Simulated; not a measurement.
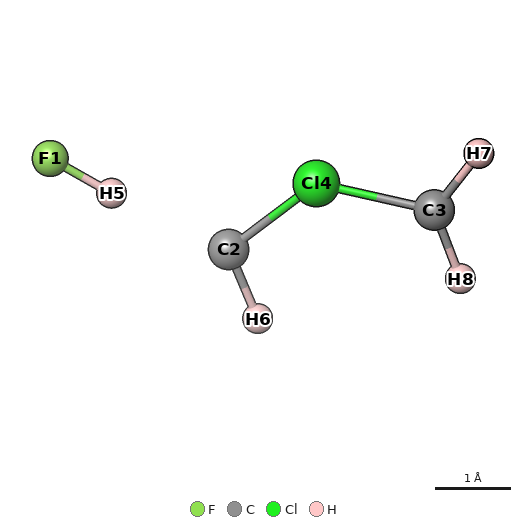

Orthographic view. Depth is shown by fading: the farther an atom, the more it takes the colour of the background. The computed structure is the end point of a PBE0-D4/def2-TZVP optimisation. No frequency run is at hand to confirm it as a minimum.

List the bonded neighbours of every atom.

F1: H5
C2: Cl4, H6
C3: Cl4, H7, H8
Cl4: C2, C3
H5: F1
H6: C2
H7: C3
H8: C3

Run time: the PBE0-D4/def2-TZVP run behind this (8 atoms in its input) took 37 s of wall time on 2 threads of Arm Neoverse V2. The host was shared, so the time is rough. The program was a development build.
